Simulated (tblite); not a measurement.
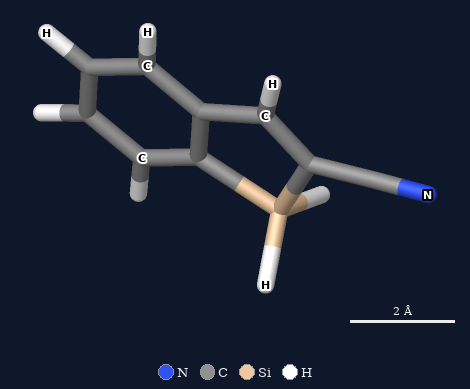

**Figure 1.** The starting structure (stick view, seen at a tilt). Bond lengths as drawn: C–C 1.36 to 1.48 Å, C–H 1.07 to 1.09 Å, C–N 1.17 Å, C–Si 1.86 to 1.88 Å and H–Si 1.49 Å.

# Run report: C$_{9}$H$_{7}$NSi, geometry relaxation

- system: C$_{9}$H$_{7}$NSi, SMILES N#CC1=Cc2ccccc2[SiH2]1
- method: GFN2-xTB geometry optimisation, gas phase (tblite 0.8.0)

It belongs to a series of runs on one base structure; here: constitutional isomer.

## Input
```
{"job": {"kind": "relax", "xc": "GFN2-xTB", "basis": "xTB"}, "charge": 0, "multiplicity": 1}
N      4.498800     1.102100    -1.108000
C      3.390700     0.838800    -0.845600
C      2.076500     0.502800    -0.504200
C      0.955000     0.903000    -1.166100
C     -0.282100     0.372800    -0.543800
C     -1.569100     0.622000    -1.024000
C     -2.651400     0.065500    -0.349600
C     -2.449800    -0.733400     0.793100
C     -1.164600    -0.996000     1.269600
C     -0.092700    -0.435800     0.599600
Si     1.749100    -0.577600     0.968600
H      0.929200     1.522100    -2.035800
H     -1.735400     1.242000    -1.888700
H     -3.658100     0.248000    -0.706100
H     -3.320000    -1.155700     1.301700
H     -1.034700    -1.613600     2.160900
H      2.105400     0.071200     2.264900
H      2.244500    -1.972000     0.802000
```

The first line tells a small driver script what to run in tblite; the rest is the geometry in Å.

Launched with:
```bash
OMP_NUM_THREADS=1 python <driver script> task.json out
```

## What the program printed
```
step      E/eV     max force
  0    -745.88737    2.191
  1    -745.87241    6.163
  2    -745.98285    1.463
  3    -746.00872    0.553
  4    -746.01942    0.283
  5    -746.03020    0.376
  6    -746.03232    0.126
  7    -746.03341    0.085
  8    -746.03448    0.169
  9    -746.03582    0.189
 10    -746.03724    0.107
 11    -746.03863    0.092
 12    -746.03986    0.121
 13    -746.04100    0.152
 14    -746.04217    0.119
 15    -746.04333    0.108
 16    -746.04425    0.103
 17    -746.04477    0.056
 18    -746.04507    0.044
 19    -746.04533    0.054
 20    -746.04564    0.073
 21    -746.04601    0.066
 22    -746.04638    0.053
 23    -746.04666    0.039
 24    -746.04686    0.035
 25    -746.04701    0.036
 26    -746.04712    0.027
 27    -746.04722    0.020
 28    -746.04728    0.017
 29    -746.04732    0.017
 30    -746.04736    0.017
 31    -746.04740    0.016
 32    -746.04744    0.018
 33    -746.04748    0.017
 34    -746.04751    0.013
 35    -746.04754    0.010
 36    -746.04755    0.007
```

## Trajectory as extended XYZ (Å, eV, eV/Å), 6 of the 37 frames kept, from step=0 to step=36
```
18
Properties=species:S:1:pos:R:3:forces:R:3 step=0 energy=-745.88737
N     4.4988    1.1021   -1.1080   -2.0550  -0.5290   0.5470
C     3.3907    0.8388   -0.8456    1.6970   0.6200  -0.7180
C     2.0765    0.5028   -0.5042    0.4330   0.8340  -1.1090
C     0.9550    0.9030   -1.1661   -0.2230  -1.1000   1.5090
C    -0.2821    0.3728   -0.5438    0.1040   0.2960  -0.4580
C    -1.5691    0.6220   -1.0240    0.0160  -0.3030   0.5130
C    -2.6514    0.0655   -0.3496    0.3270  -0.4010   0.5940
C    -2.4498   -0.7334    0.7931   -0.2800   0.2400  -0.4570
C    -1.1646   -0.9960    1.2696   -0.4990   0.2550  -0.2470
C    -0.0927   -0.4358    0.5996    0.1540   0.0080  -0.0440
Si    1.7491   -0.5776    0.9686   -0.1220  -0.7090   1.0670
H     0.9292    1.5221   -2.0358   -0.0100   0.1720  -0.2300
H    -1.7354    1.2420   -1.8887    0.0500   0.0440  -0.1010
H    -3.6581    0.2480   -0.7061    0.1160  -0.0370   0.0800
H    -3.3200   -1.1557    1.3017    0.3190   0.1570  -0.1850
H    -1.0347   -1.6136    2.1609    0.0750   0.2500  -0.3920
H     2.1054    0.0712    2.2649   -0.0310  -0.2590  -0.4550
H     2.2445   -1.9720    0.8020   -0.0690   0.4640   0.0850
18
Properties=species:S:1:pos:R:3:forces:R:3 step=7 energy=-746.03341
N     4.4916    1.0975   -1.1020   -0.0590   0.0330  -0.0520
C     3.3851    0.8661   -0.8852    0.0540   0.0120  -0.0090
C     2.0936    0.5112   -0.5132   -0.0010   0.0070  -0.0130
C     0.9481    0.8741   -1.1281    0.0140  -0.0110   0.0110
C    -0.2800    0.3688   -0.5419    0.0120  -0.0010   0.0090
C    -1.5644    0.6152   -1.0073   -0.0040   0.0010  -0.0130
C    -2.6464    0.0607   -0.3418   -0.0380   0.0210  -0.0240
C    -2.4616   -0.7284    0.7799   -0.0360   0.0100   0.0010
C    -1.1806   -0.9746    1.2491   -0.0100  -0.0210   0.0130
C    -0.0923   -0.4365    0.5982   -0.0020  -0.0110   0.0260
Si    1.7379   -0.5927    0.9913    0.0600   0.0010   0.0060
H     0.9198    1.5028   -2.0081   -0.0390  -0.0080   0.0110
H    -1.7277    1.2321   -1.8790    0.0390   0.0140  -0.0240
H    -3.6473    0.2452   -0.6991   -0.0470   0.0340  -0.0450
H    -3.3126   -1.1500    1.2930   -0.0350  -0.0040  -0.0120
H    -1.0315   -1.5892    2.1233   -0.0030  -0.0300   0.0430
H     2.1117    0.0529    2.2460    0.0480  -0.0240   0.0370
H     2.2481   -1.9486    0.8130    0.0490  -0.0220   0.0360
18
Properties=species:S:1:pos:R:3:forces:R:3 step=14 energy=-746.04217
N     4.4795    1.1290   -1.1472   -0.0630   0.0130  -0.0230
C     3.3846    0.8761   -0.8994   -0.1170  -0.0170   0.0090
C     2.0968    0.5087   -0.5108    0.0340  -0.0140   0.0290
C     0.9440    0.8655   -1.1174    0.0370   0.0050  -0.0050
C    -0.2818    0.3585   -0.5272    0.0700   0.0230  -0.0210
C    -1.5614    0.6132   -1.0053    0.0780   0.0140  -0.0090
C    -2.6547    0.0694   -0.3498    0.0360   0.0010  -0.0110
C    -2.4728   -0.7224    0.7725    0.0000  -0.0030   0.0010
C    -1.1942   -0.9773    1.2520    0.0080  -0.0080   0.0050
C    -0.0930   -0.4457    0.6144   -0.0080   0.0230  -0.0320
Si    1.7482   -0.5986    1.0018   -0.0110   0.0330  -0.0540
H     0.8969    1.4946   -1.9978    0.0210  -0.0270   0.0360
H    -1.6984    1.2309   -1.8828   -0.0070  -0.0160   0.0240
H    -3.6517    0.2637   -0.7188    0.0130  -0.0090   0.0170
H    -3.3289   -1.1449    1.2768   -0.0190  -0.0020   0.0090
H    -1.0503   -1.5940    2.1264   -0.0610  -0.0280   0.0330
H     2.1466    0.0299    2.2602   -0.0030   0.0020  -0.0060
H     2.2819   -1.9504    0.8405   -0.0070   0.0090  -0.0030
18
Properties=species:S:1:pos:R:3:forces:R:3 step=22 energy=-746.04638
N     4.4503    1.1599   -1.1936    0.0150   0.0210  -0.0270
C     3.3705    0.8830   -0.9100   -0.0080  -0.0110   0.0140
C     2.0979    0.5006   -0.4979    0.0280   0.0020   0.0000
C     0.9481    0.8580   -1.1066    0.0110   0.0090  -0.0030
C    -0.2755    0.3530   -0.5177    0.0170   0.0030  -0.0180
C    -1.5491    0.6133   -1.0059    0.0050  -0.0040   0.0220
C    -2.6463    0.0729   -0.3550   -0.0070   0.0010   0.0000
C    -2.4759   -0.7197    0.7684    0.0020  -0.0070  -0.0100
C    -1.2015   -0.9830    1.2558    0.0050   0.0170   0.0060
C    -0.0935   -0.4530    0.6254   -0.0270   0.0110  -0.0310
Si    1.7505   -0.6038    1.0104   -0.0430   0.0040  -0.0140
H     0.9079    1.4863   -1.9867   -0.0060  -0.0120   0.0140
H    -1.6824    1.2323   -1.8836    0.0160  -0.0290   0.0410
H    -3.6408    0.2714   -0.7259   -0.0170   0.0000  -0.0050
H    -3.3388   -1.1376    1.2669    0.0120   0.0100  -0.0050
H    -1.0807   -1.6018    2.1334    0.0140  -0.0040  -0.0030
H     2.1583    0.0249    2.2638   -0.0080   0.0180   0.0260
H     2.2922   -1.9503    0.8470   -0.0070  -0.0270  -0.0080
18
Properties=species:S:1:pos:R:3:forces:R:3 step=29 energy=-746.04732
N     4.4426    1.1752   -1.2159    0.0110   0.0040  -0.0050
C     3.3721    0.8845   -0.9115   -0.0130   0.0010  -0.0020
C     2.1030    0.4971   -0.4916    0.0010   0.0060  -0.0100
C     0.9539    0.8552   -1.1021   -0.0110  -0.0010   0.0000
C    -0.2718    0.3513   -0.5165   -0.0050   0.0010   0.0020
C    -1.5459    0.6122   -1.0027    0.0040   0.0010  -0.0060
C    -2.6462    0.0732   -0.3559    0.0070   0.0010   0.0020
C    -2.4774   -0.7197    0.7674    0.0050   0.0000   0.0040
C    -1.2035   -0.9824    1.2563    0.0020  -0.0020  -0.0020
C    -0.0944   -0.4550    0.6260   -0.0050   0.0030  -0.0010
Si    1.7476   -0.6071    1.0149   -0.0050   0.0060  -0.0110
H     0.9146    1.4830   -1.9823    0.0010  -0.0040   0.0060
H    -1.6759    1.2311   -1.8794    0.0000   0.0020  -0.0010
H    -3.6406    0.2724   -0.7290    0.0130  -0.0010   0.0010
H    -3.3410   -1.1354    1.2658    0.0050  -0.0010   0.0000
H    -1.0817   -1.6026    2.1330    0.0030   0.0020   0.0000
H     2.1509    0.0286    2.2674   -0.0080  -0.0060   0.0140
H     2.2850   -1.9553    0.8445   -0.0050  -0.0120   0.0100
18
Properties=species:S:1:pos:R:3:forces:R:3 step=36 energy=-746.04755
N     4.4408    1.1802   -1.2226    0.0010   0.0020  -0.0020
C     3.3718    0.8869   -0.9151   -0.0040  -0.0030   0.0030
C     2.1043    0.4971   -0.4924   -0.0010   0.0000   0.0010
C     0.9544    0.8551   -1.1019   -0.0020   0.0000  -0.0020
C    -0.2711    0.3516   -0.5166    0.0000  -0.0020   0.0040
C    -1.5446    0.6128   -1.0033    0.0000   0.0010   0.0010
C    -2.6440    0.0734   -0.3555   -0.0010  -0.0010  -0.0020
C    -2.4758   -0.7197    0.7678    0.0020   0.0010  -0.0010
C    -1.2022   -0.9827    1.2568    0.0020   0.0030  -0.0030
C    -0.0940   -0.4545    0.6257    0.0040  -0.0020   0.0020
Si    1.7475   -0.6073    1.0145    0.0000  -0.0010   0.0010
H     0.9142    1.4826   -1.9818    0.0040   0.0020  -0.0020
H    -1.6747    1.2317   -1.8797   -0.0030   0.0000  -0.0010
H    -3.6375    0.2728   -0.7297   -0.0040  -0.0020   0.0040
H    -3.3396   -1.1355    1.2658    0.0020   0.0000   0.0000
H    -1.0791   -1.6026    2.1337   -0.0010   0.0040  -0.0060
H     2.1429    0.0241    2.2722    0.0000  -0.0020   0.0010
H     2.2780   -1.9595    0.8502    0.0000   0.0010   0.0030
```

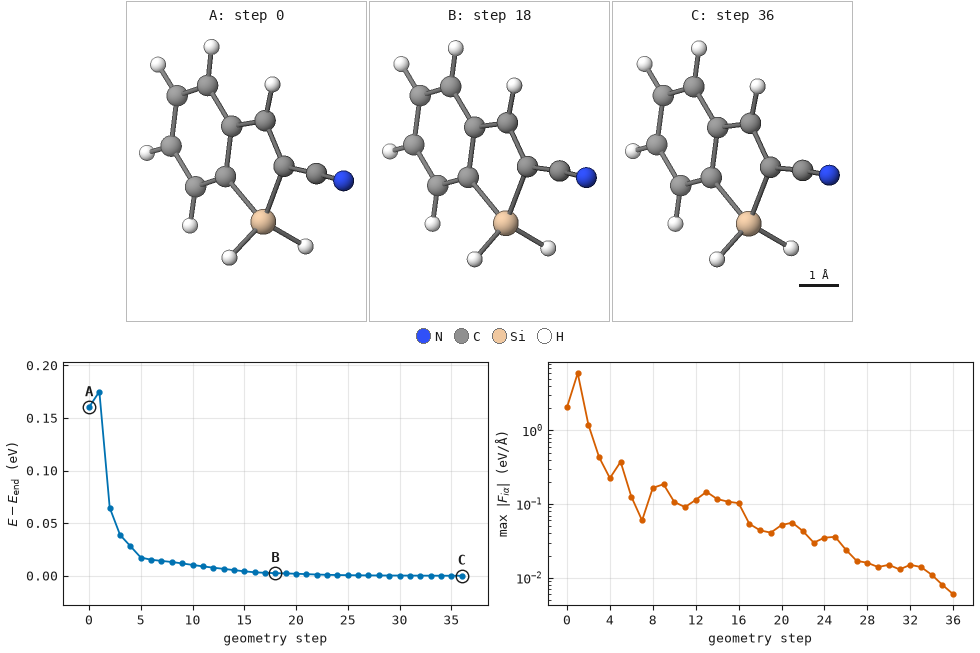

**Figure 2.** Frames of the relaxation (ball-and-stick view, seen at a tilt) above the curves, on which the letters mark them (steps are counted from 0).

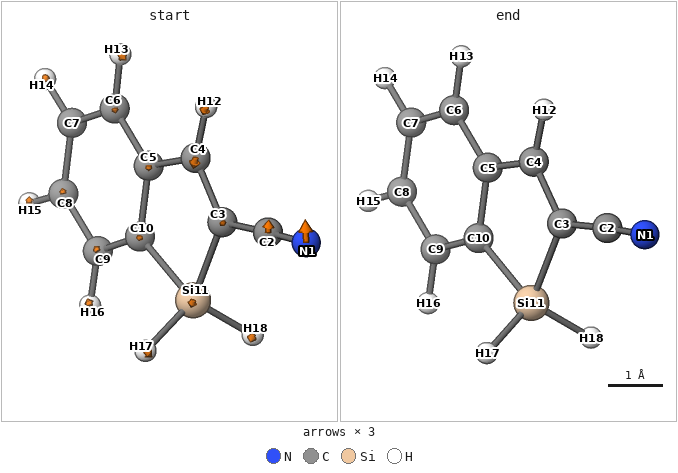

**Figure 3.** Before (left) and after (right) the relaxation, at one scale (ball-and-stick view, seen at a tilt). The orange arrows give the displacements, magnified 3 times. N1 moves most after the best rigid fit: 0.15 Å. By element the largest moves are N 0.15 Å, C 0.09 Å, H 0.07 Å, Si 0.05 Å. Among the contacts that change: C3–Si11 1.856 → 1.902 Å, C4–C5 1.483 → 1.448 Å, Si11–H17 1.493 → 1.462 Å, C7–C8 1.409 → 1.385 Å. Among the angles that change: C2–C3–Si11 120.0° → 125.0°, C3–C4–C5 112.2° → 116.5°, C4–C3–Si11 114.3° → 110.6°. Over 36 geometry steps the energy falls by 0.160 eV. The largest force component goes from 2.1 to 0.006 eV/Å. (Atoms are counted from 1 in the order of the input.)

## Results in brief

```tsv
quantity	value
outcome	converged
total energy	−746.0475 eV
hardware	1 CPU thread, shared host
peak memory	0.18 GiB
```

Time and hardware: the GFN2-xTB geometry optimisation behind this (18 atoms in its input) took 0.27 s on one thread of Arm Neoverse V2. The machine was shared with other jobs, which can slow a run.
